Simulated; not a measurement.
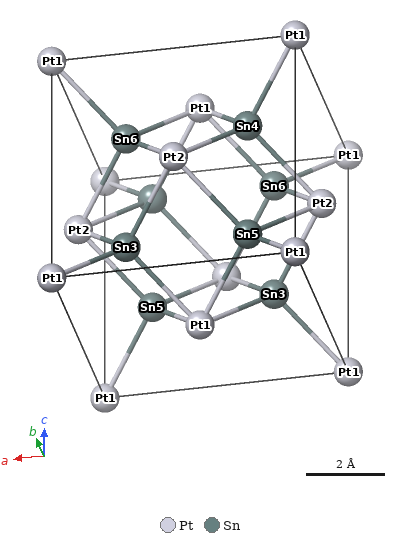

Figure 1. The input geometry (ball-and-stick view of the cell 2 times as large as that of the calculation, set on its symmetry axes, seen at an oblique angle; atoms are numbered from 1 in the order of the input). Near neighbours in the crystal (not all of them lie inside the picture): Pt has 8 Sn at 2.80 Å; Sn has 4 Pt at 2.80 Å.

## Run report: Sn2Pt, single-point calculation

The run: single-point calculation of Sn2Pt (Fm-3m, 6 atoms in the cell). Method and program: DFT, PBEsol, all-electron LAPW, no spin polarisation.

Figures and captions count atoms from 1; the log counts them from 0 in places.

### Input file
```yaml
crystal:
  lattice:
    - [-3.2279796316, 3.2279796316, 0.0]
    - [0.0, 0.0, 6.4559592632]
    - [3.2279796316, 3.2279796316, 0.0]
  atoms:
    - { symbol: Pt, position: [0.0, 0.0, 0.0] }
    - { symbol: Pt, position: [0.5, 0.5, 0.5] }
    - { symbol: Sn, position: [0.0, 0.25, 0.5] }
    - { symbol: Sn, position: [0.5, 0.75, 0.0] }
    - { symbol: Sn, position: [0.5, 0.25, 0.0] }
    - { symbol: Sn, position: [0.0, 0.75, 0.5] }
kpoints:
  mp_grid: { grid: [7, 5, 7] }
scf:
  occupations: { method: tetrahedron_uncorrected }
  mixing: { algorithm: broyden, beta: 0.2 }
  lower_state_search: light
hamiltonian:
  xc: pbesol
  pseudopotentials: { kind: all_electron, lapw: { basis_error: 0.001 } }
output:
  forces: true
  stress: true
  eigenvalues: true
```

Run on 2 threads of Arm Neoverse V2, 24 GiB of memory available, shared host.

Launch command:
```bash
dft run input.yaml --threads 2 --pin off --max-ram 4096MiB --backend cpu --events-out ev --progress --plain --runs-dir out
```

### Log
```
LAPW: plane waves up to 8.286 Å⁻¹, error target 1.0e-3 eV per atom; small_component_spin mean_spin; Sn in spheres of 1.390 Å, 22 of its electrons in bands, Dirac shells []; Pt in spheres of 1.406 Å, 42 of its electrons in bands, Dirac shells [] (how accurate: hamiltonian.pseudopotentials.lapw.basis_error, Limitations)
band count auto-derived: 105 (N_el = 172.0; filled up to band 86; 104 by the electrons, moments and atoms)
Engine: dft, aarch64-unknown-linux-gnu
Pseudopotentials: kind: all_electron
Pseudopotential: Pt, LAPW, valence charge 42, lapw/all_electron/scalar/gaussian/Pt, Koelling and Harmon's equation, gaussian nucleus
Pseudopotential: Sn, LAPW, valence charge 22, lapw/all_electron/scalar/gaussian/Sn, Koelling and Harmon's equation, gaussian nucleus
Functional definition: PBEsol
  exchange = pbesol_x
  correlation = pbesol_c
davidson cushion auto → on  (no smearing: the cushion is to keep the highest requested band from converging to the state above it; pin scf.eigensolver.cushion to override)
Crystal: 6 atoms, lattice volume = 134.540 Å³
Basis set: ecut = 261.59636724077916 eV, 1281 PW (Γ), exchange–correlation at level 2
Bands: 105, of which v1, the nominal top of the filled ones, is band 86 counted from 1 (85 counted from 0)
Symmetry: 32 space group operations
Space group: Fm-3m (ITA 225), of the structure as read, at distance tolerance 5.1e-5 Å
k-points: 30 of 245
Non-local potential: Pt, projectors of the file, none
Non-local potential: Sn, projectors of the file, none
Initial density: superposition of atomic densities (chi_scale 0.1, normalization cell, long waves kept (reshape's long-wave potential 0.00 eV rms))
Initial wavefunctions: plane waves of lowest kinetic energy (no species holds an atomic orbital)
Functional: x = pbesol(κ = 0.804, μ = 0.12345679012345678), c = pbesol(β = 0.046)
iter 1 solved again at ethr=3.02e-4 eV; its pass at ethr=1.00e-1 eV (dr2=5.20e-1 eV) is discarded
SCF iter   1: F=—  HF=-1673699.911373 eV  |F-HF|=—  |Δ(HF+E_count)|=         —  Δρ=2.33e-2  dr2=5.22e-1  ethr=3.02e-4  ⟨swp⟩=2.5  Hψ=20297  notcnv=0
preconditioner: auto → Kerker (q_TF=auto, 2.842 Å⁻¹)  [metal: no gap  n_scr=48 (ndim 8)  ℏωp=27.9 eV  f_vac=0.081]
SCF iter   2: F=—  HF=-1673699.330123 eV  |F-HF|=—  |Δ(HF+E_count)|=   5.81e-1  Δρ=1.78e-2  dr2=5.75e-1  ethr=3.02e-4  ⟨swp⟩=2.1  Hψ=9450  notcnv=0  defer=1  κ⁻¹=1.0e0(r=1)
SCF iter   3: F=—  HF=-1673699.238585 eV  |F-HF|=—  |Δ(HF+E_count)|=   9.15e-2  Δρ=1.57e-2  dr2=6.06e-1  ethr=3.02e-4  ⟨swp⟩=2.0  Hψ=9361  notcnv=0  κ⁻¹=8.9e-3(r=2)
SCF iter   4: F=—  HF=-1673699.102368 eV  |F-HF|=—  |Δ(HF+E_count)|=   1.36e-1  Δρ=7.90e-3  dr2=2.15e-1  ethr=3.02e-4  ⟨swp⟩=2.0  Hψ=9149  notcnv=0  κ⁻¹=1.7e-4(r=3)
SCF iter   5: F=—  HF=-1673699.051930 eV  |F-HF|=—  |Δ(HF+E_count)|=         —  Δρ=3.06e-3  dr2=2.26e-2  ethr=1.25e-4  ⟨swp⟩=2.2  Hψ=9256  notcnv=0  defer=1  κ⁻¹=1.7e-4(r=3)
the basis was enlarged: its passes take 703.1 KiB over the memory plan, 2 of 2 planned eigensolver slots
SCF iter   6: F=—  HF=-1673699.050461 eV  |F-HF|=—  |Δ(HF+E_count)|=   1.47e-3  Δρ=2.75e-3  dr2=2.46e-2  ethr=1.31e-5  ⟨swp⟩=2.0  Hψ=9448  notcnv=0  κ⁻¹=1.7e-4(r=4)
SCF iter   7: F=—  HF=-1673699.046417 eV  |F-HF|=—  |Δ(HF+E_count)|=   4.04e-3  Δρ=1.55e-3  dr2=4.77e-3  ethr=1.31e-5  ⟨swp⟩=3.0  Hψ=9556  notcnv=0  κ⁻¹=1.9e-6(r=5)
SCF iter   8: F=—  HF=-1673699.048045 eV  |F-HF|=—  |Δ(HF+E_count)|=   1.63e-3  Δρ=9.06e-4  dr2=2.40e-3  ethr=2.77e-6  ⟨swp⟩=3.0  Hψ=9690  notcnv=0  κ⁻¹=1.4e-6(r=6)
SCF iter   9: F=—  HF=-1673699.049234 eV  |F-HF|=—  |Δ(HF+E_count)|=   1.19e-3  Δρ=4.11e-4  dr2=4.71e-4  ethr=1.39e-6  ⟨swp⟩=3.0  Hψ=10048  notcnv=0  κ⁻¹=1.4e-6(r=7)
SCF iter  10: F=—  HF=-1673699.049543 eV  |F-HF|=—  |Δ(HF+E_count)|=   3.08e-4  Δρ=2.47e-4  dr2=1.06e-4  ethr=2.74e-7  ⟨swp⟩=4.0  Hψ=10401  notcnv=0  κ⁻¹=7.2e-7(r=8)
SCF iter  11: F=—  HF=-1673699.049633 eV  |F-HF|=—  |Δ(HF+E_count)|=   9.06e-5  Δρ=2.58e-4  dr2=1.72e-4  ethr=6.15e-8  ⟨swp⟩=3.0  Hψ=9883  notcnv=0  κ⁻¹=1.4e-6(r=8)
iter 12 solved again at ethr=5.52e-9 eV; its pass at ethr=6.15e-8 eV (dr2=9.49e-6 eV) is discarded
SCF iter  12: F=—  HF=-1673699.049560 eV  |F-HF|=—  |Δ(HF+E_count)|=   7.32e-5  Δρ=8.48e-5  dr2=9.49e-6  ethr=5.52e-9  ⟨swp⟩=2.0  Hψ=16913  notcnv=0  κ⁻¹=4.5e-7(r=8)
SCF iter  13: F=—  HF=-1673699.049553 eV  |F-HF|=—  |Δ(HF+E_count)|=   7.74e-6  Δρ=4.59e-5  dr2=4.93e-6  ethr=5.52e-9  ⟨swp⟩=4.0  Hψ=10549  notcnv=0  κ⁻¹=2.5e-5(r=8)
SCF iter  14: F=—  HF=-1673699.049559 eV  |F-HF|=—  |Δ(HF+E_count)|=   6.91e-6  Δρ=2.41e-5  dr2=5.38e-7  ethr=2.87e-9  ⟨swp⟩=4.0  Hψ=10469  notcnv=0  κ⁻¹=8.4e-6(r=8)
SCF iter  15: F=—  HF=-1673699.049560 eV  |F-HF|=—  |Δ(HF+E_count)|=   7.16e-7  Δρ=1.90e-5  dr2=3.07e-7  ethr=3.13e-10  ⟨swp⟩=3.7  Hψ=10164  notcnv=0  κ⁻¹=6.5e-6(r=8)
SCF iter  16: F=-1673699.049561 eV  HF=-1673699.049561 eV  |F-HF|=1.93e-7  |Δ(HF+E_count)|=   3.54e-7  Δρ=1.01e-5  dr2=9.09e-8  ethr=1.78e-10  ⟨swp⟩=3.5  Hψ=10183  notcnv=0
SCF 1 converged in 16 iterations: F = -1673699.049561 eV  dr2 = 9.09e-8
```

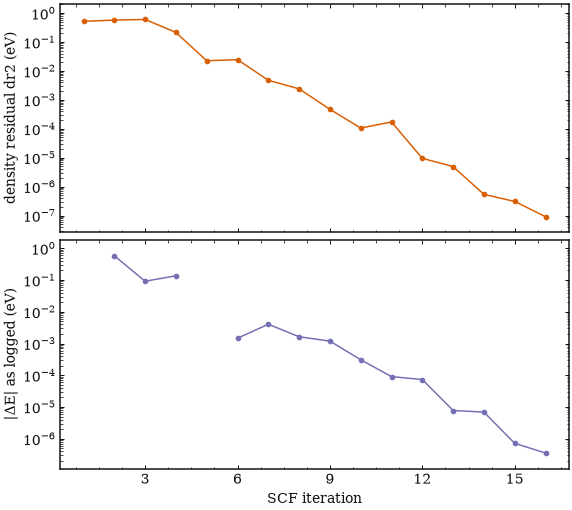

Figure 2. Convergence of the self-consistent field: density residual dr2 and size of the energy change against the SCF iteration. The residual falls almost steadily, with no more than small rises.

```
SCF converged after 16 iterations
Stability not checked: this state was not tested for a lower state beside it, because the mixer in use, unlike msr1, does not test its closes by its own steps (another_mixer; see scf.mixing.algorithm and scf.lower_state_search)
Free energy (F): -1673699.049561 eV
Harris-Foulkes:  -1673699.049561 eV  (|F-HF|=1.93e-7)
Internal energy: -1673699.047373 eV  (E = F + TS)
E sigma→0 (E₀):  -1673699.049561 eV
Entropy (-TS):   -0.002187 eV (-0.365 meV/atom)
Fermi energy:    17.785239 eV
--- Per-component energies (eV) ---
  E_band       = -10051.393114
  E_kinetic    = 1844122.770270
  E_xc         = -36800.633083
  E_electrostatic = -3481021.184560  (all electrons and nuclei)
  E_smearing   = -0.002187  (= −TS)
  E_closure    = 0.000000  (closes the sum)
  E_atoms      = -1673665.554777  (free atoms, spherical and without spin; not in F)
  Σ components = -1673699.049561   (vs F -1673699.049561, Δ=0.00e0)
  Basis errors (estimates in eV, not in F): energy 3.4e-4 per atom: plane waves 3.1e-4 (1.7e-4 summed), levels above the bands 0.0e0, relativity 3.2e-8, radial functions 2.8e-5, core shells 6.6e-8; eigenvalues (radial functions only) 1.6e-6; not estimated: angular momenta, meshes, grids; target (lapw.basis_error) 1.0e-3; muffin-tin radii Sn 1.390 Å, Pt 1.406 Å
--- Forces (eV/Å), atoms counted from 1 ---
  atom   1  Pt     0.00000000     0.00000000     0.00000000
  atom   2  Pt     0.00000000     0.00000000    -0.00000000
  atom   3  Sn    -0.00000000     0.00000000     0.00000000
  atom   4  Sn    -0.00000000     0.00000000     0.00000000
  atom   5  Sn     0.00000000    -0.00000000     0.00000000
  atom   6  Sn     0.00000000    -0.00000000    -0.00000000
  max |Σ_I F_I| component: 6.94e-18 eV/Å
--- Stress (GPa, compression-positive) ---
       -0.031171      -0.000000       0.000000
       -0.000000      -0.031171       0.000000
        0.000000       0.000000      -0.391619
  P = ⅓ Tr σ = -0.1513 GPa (-1.513 kbar)
--- Band table (eV; the first three rows and the last of 30) ---
  k-point 0: bands = ["-285.7709", "-285.7709", "-285.7709", "-285.7709", "-285.7675", "-285.7675", "-285.7378", "-285.7378", "-285.7348", "-285.7348", "-111.6874", "-111.6873", "-111.6872", "-111.6871", "-81.1724", "-81.1724", "-67.5267", "-67.5263", "-67.5248", "-67.5248", "-67.5246", "-67.5246", "-67.5235", "-67.5231", "-67.5218", "-67.5218", "-67.5216", "-67.5216", "-49.7336", "-49.7336", "-49.7098", "-49.7098", "-49.7091", "-49.7091", "-49.7091", "-49.7091", "-49.6916", "-49.6916", "-49.6890", "-49.6890", "-49.6890", "-49.6890", "-35.3732", "-35.3725", "-35.3667", "-35.3667", "-35.3666", "-35.3666", "-4.0369", "-4.0349", "-4.0175", "-3.9659", "-3.9374", "-3.9374", "-3.9357", "-3.9216", "-3.8654", "-3.8654", "-3.8597", "-3.8597", "-3.8224", "-3.7988", "-3.7988", "-3.7972", "-3.7863", "-3.6885", "-3.6860", "-3.6841", "6.0727", "9.2159", "10.3308", "10.9728", "12.5519", "12.5519", "12.5524", "13.9077", "13.9077", "14.2077", "14.2101", "14.3046", "14.3238", "14.4502", "14.4502", "14.8307", "17.2021", "19.8634", "20.1747", "20.1761", "20.1761", "20.5017", "20.5018", "20.5018", "21.7831", "21.7831", "21.7845", "22.0669", "24.8367", "24.8367", "25.2505", "25.3715", "26.5636", "26.7575", "26.7603", "27.6669", "28.0377"]
  k-point 1: bands = ["-285.7709", "-285.7709", "-285.7709", "-285.7709", "-285.7675", "-285.7675", "-285.7378", "-285.7378", "-285.7348", "-285.7348", "-111.6874", "-111.6873", "-111.6872", "-111.6871", "-81.1724", "-81.1724", "-67.5267", "-67.5263", "-67.5247", "-67.5247", "-67.5244", "-67.5244", "-67.5235", "-67.5231", "-67.5220", "-67.5219", "-67.5217", "-67.5217", "-49.7336", "-49.7336", "-49.7098", "-49.7098", "-49.7091", "-49.7091", "-49.7091", "-49.7091", "-49.6916", "-49.6916", "-49.6890", "-49.6890", "-49.6890", "-49.6890", "-35.3731", "-35.3725", "-35.3668", "-35.3667", "-35.3667", "-35.3666", "-4.0304", "-4.0186", "-4.0022", "-3.9559", "-3.9368", "-3.9337", "-3.9287", "-3.9266", "-3.8666", "-3.8637", "-3.8621", "-3.8610", "-3.8152", "-3.8034", "-3.8021", "-3.8006", "-3.7938", "-3.7066", "-3.7018", "-3.6923", "6.2324", "9.2965", "10.1330", "11.1450", "12.0802", "12.5969", "12.6335", "13.5267", "13.8590", "13.9902", "14.0038", "14.1476", "14.1962", "14.8446", "14.9853", "15.3330", "17.6287", "18.3766", "18.9453", "20.0815", "20.2311", "20.3393", "20.5687", "21.4145", "21.5559", "21.9522", "22.6727", "23.6998", "23.7466", "23.7811", "25.3547", "25.9248", "26.0191", "27.0817", "27.3695", "27.3825", "27.9097"]
  k-point 2: bands = ["-285.7709", "-285.7709", "-285.7709", "-285.7709", "-285.7675", "-285.7675", "-285.7378", "-285.7378", "-285.7348", "-285.7348", "-111.6874", "-111.6873", "-111.6872", "-111.6871", "-81.1724", "-81.1724", "-67.5266", "-67.5264", "-67.5242", "-67.5242", "-67.5240", "-67.5240", "-67.5234", "-67.5232", "-67.5224", "-67.5224", "-67.5222", "-67.5222", "-49.7336", "-49.7336", "-49.7098", "-49.7098", "-49.7091", "-49.7091", "-49.7091", "-49.7091", "-49.6916", "-49.6916", "-49.6890", "-49.6890", "-49.6890", "-49.6890", "-35.3730", "-35.3726", "-35.3669", "-35.3668", "-35.3667", "-35.3666", "-4.0126", "-3.9725", "-3.9587", "-3.9412", "-3.9335", "-3.9285", "-3.9232", "-3.9087", "-3.8839", "-3.8748", "-3.8526", "-3.8492", "-3.8220", "-3.8145", "-3.8115", "-3.8065", "-3.7950", "-3.7567", "-3.7506", "-3.7101", "6.7035", "9.4273", "9.5397", "11.2690", "11.7128", "12.6795", "12.8563", "13.0526", "13.7108", "13.7886", "13.9972", "14.1973", "14.3010", "14.8095", "15.7787", "15.8802", "16.3262", "18.2136", "18.2947", "19.0641", "19.8494", "20.4208", "21.6772", "21.7956", "22.0305", "22.1110", "22.4777", "22.5501", "24.4528", "24.6595", "24.9960", "25.9559", "26.0366", "26.7366", "27.9513", "28.7787", "28.8690"]
  k-point 29: bands = ["-285.7709", "-285.7709", "-285.7709", "-285.7709", "-285.7675", "-285.7675", "-285.7378", "-285.7378", "-285.7348", "-285.7348", "-111.6873", "-111.6873", "-111.6872", "-111.6872", "-81.1724", "-81.1724", "-67.5254", "-67.5254", "-67.5249", "-67.5249", "-67.5248", "-67.5247", "-67.5244", "-67.5244", "-67.5217", "-67.5216", "-67.5215", "-67.5215", "-49.7336", "-49.7336", "-49.7098", "-49.7098", "-49.7091", "-49.7091", "-49.7091", "-49.7091", "-49.6916", "-49.6916", "-49.6890", "-49.6890", "-49.6890", "-49.6890", "-35.3726", "-35.3726", "-35.3670", "-35.3670", "-35.3669", "-35.3669", "-3.9729", "-3.9624", "-3.9437", "-3.9317", "-3.9311", "-3.9283", "-3.8953", "-3.8919", "-3.8658", "-3.8643", "-3.8583", "-3.8566", "-3.8440", "-3.8407", "-3.8166", "-3.8136", "-3.7998", "-3.7873", "-3.7580", "-3.7474", "9.1557", "9.5626", "9.5862", "9.9006", "11.6849", "11.9251", "12.6056", "12.6973", "13.7319", "13.7886", "13.9739", "13.9749", "14.2247", "14.4087", "14.4506", "14.5791", "15.6560", "15.6973", "18.8662", "19.0591", "20.6368", "20.9493", "21.5481", "21.8134", "23.5763", "23.6678", "23.7905", "23.8700", "25.2967", "25.3804", "27.3026", "27.4394", "27.9568", "28.0617", "28.6264", "28.6274", "29.6153"]
```

### Key numbers

```csv
quantity,value
outcome,converged
space group (tolerance 0.01 Å),Fm-3m (225)
electrons in bands (core shells apart),172
free energy,−1673699.0496 eV
Fermi energy,17.785 eV
pressure,−0.15 GPa
largest force (length of the vector),under 0.001 eV/Å
wall time,84 s (CPU time 2.8 min)
peak memory,0.99 GiB
```

### Notes

Settings chosen away from the usual ones: scf.mixing.algorithm = "broyden", scf.mixing.beta = 0.2, scf.occupations.width = null, scf.occupations.method = "tetrahedron_uncorrected", scf.lower_state_search = "light". Spin–orbit coupling is left out, which matters for Pt.
